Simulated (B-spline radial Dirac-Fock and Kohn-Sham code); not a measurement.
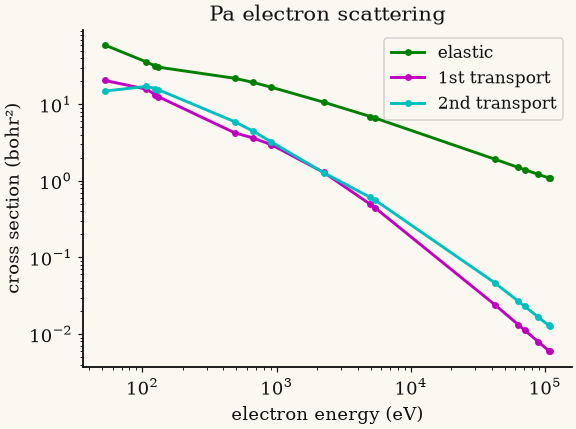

**Figure.** Integrated elastic and transport cross sections for electrons against energy. The figure is for neutral Pa. Level of theory: Dirac partial waves in the static Dirac–Fock field with Furness–McCarthy exchange, no polarisation or absorption; calculated with a B-spline radial code.

Summarise the result.

The elastic and first transport cross sections are 59.3 and 20.5 bohr² at 52.6 eV, 6.92 and 0.494 bohr² at 4.99 keV and 1.08 and 0.00593 bohr² at 108 keV. Their ratio goes from 2.9 through a lowest value of 2.3 at 107 eV and then grows to 180 as the scattering turns forward. The model is rough under about 200 eV.
